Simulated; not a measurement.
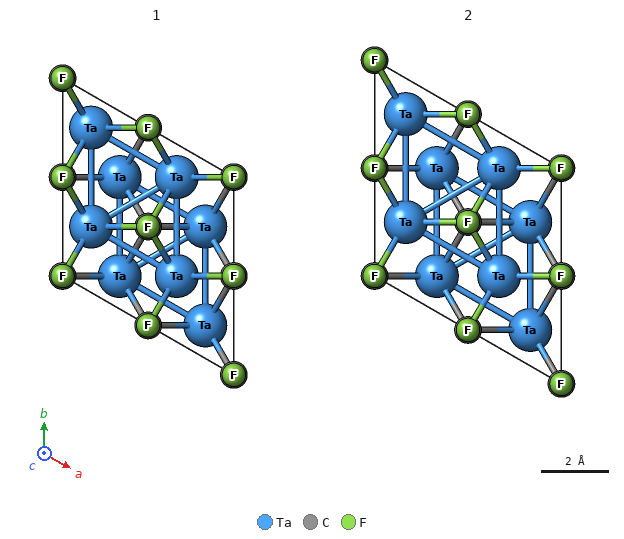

Two geometries of a slab of composition Ta$_{2}$CF$_{2}$ (coarse preliminary run), drawn at one scale. One is the start of a relaxation, the other its converged end. The picture is a ball-and-stick view of the 2 × 2 repeat of the cell, outlined in the plane, without the vacuum, seen along the c axis.

Level of theory: DFT PBE+D3(BJ), scalar-relativistic, plane waves, PAW. Settings: plane-wave cutoff 420 eV; k-point mesh 9 × 9 × 1; occupations gaussian; smearing width 0.1 eV; no spin polarisation; cell and atoms relaxed; force threshold 0.05 eV/Å; at most 80 steps.

**Which geometry has the lower energy?**

Structure 1 is the relaxed one. After 7 accepted moves (9 points after the start) the energy has fallen by 3.044 eV per cell of the calculation. The largest force component goes from 5 to 0.00092 eV/Å. The SCF was repeated twice at an unchanged geometry on a basis and grid sized afresh for the cell, which shifted the energy by 11.4 meV per cell of the calculation at most. The largest moves relative to the cell and the layer's centre, 0.47 Å, are those of F atoms. Largest moves by element: F 0.47 Å, Ta 0.03 Å. C stays in place. In the plane the drawn cell goes a 6.504 → 5.961 Å (−8.3 %), b 6.504 → 5.961 Å (−8.3 %). Among the contacts that change: Ta–Ta 3.252 → 2.980 Å, F–Ta 2.134 → 2.248 Å, C–Ta 2.290 → 2.184 Å, Ta–Ta 3.225 → 3.194 Å. Among the angles between lasting bonds that change: Ta–F–Ta 99.3° → 83.1°, Ta–C–Ta 89.5° → 94.0°, Ta–C–Ta 90.5° → 86.0°.

The PBE+D3(BJ) cell relaxation behind this (5 atoms in its input) took 73 s on one thread (processor not recorded). The program was a development build.
